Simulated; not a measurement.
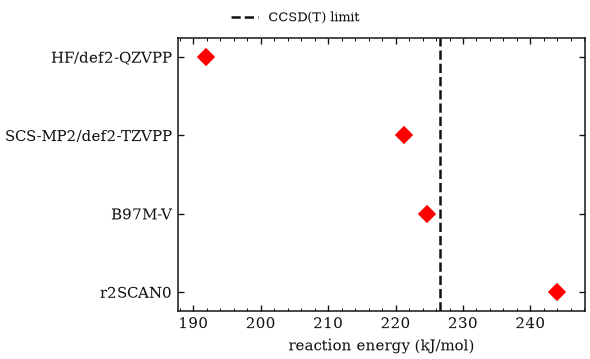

Electronic reaction energy of CH₉BSiSn ([SiH3]B[CH2][SnH3]) → CH₇BSn (B[CH2][SnH3]) + SiH₂ ([SiH2]) [singlet] (SMILES in brackets) at several levels (functionals in def2-TZVPP unless a basis is named), isolated molecules at PBE0-D4 triple-zeta geometries, minima by their frequencies, no zero-point or thermal terms. The line is frozen-core CCSD(T) at the basis limit (MP2 extrapolated from triple and quadruple zeta, plus CCSD(T) less MP2 in a smaller set). No dispersion term is added to r2SCAN0. The distance of SCS-MP2/def2-TZVPP to the limit includes basis error. Core potentials past Kr. The limit lies 7.0 kJ/mol from CCSD(T)/def2-TZVPP, so the line itself is uncertain by a part of that.

**What range do the values span, the line included?**

From 191.9 kJ/mol (HF/def2-QZVPP) to 244.0 kJ/mol (r2SCAN0).

**What do zero-point energy and temperature add?**

Zero-point change −12.5 kJ/mol; at 298.15 K and 1 bar the CCSD(T) limit plus thermal terms gives an enthalpy of reaction of 217.7 and a free energy of 174.0 kJ/mol (harmonic PBE0-D4 modes, ideal gas).

Known limits of this run: outer-core shells are correlated without core-valence functions, which makes the correlated values less sure; spin-orbit coupling is left out, and with Sn it can shift these values; one conformer of each flexible molecule.
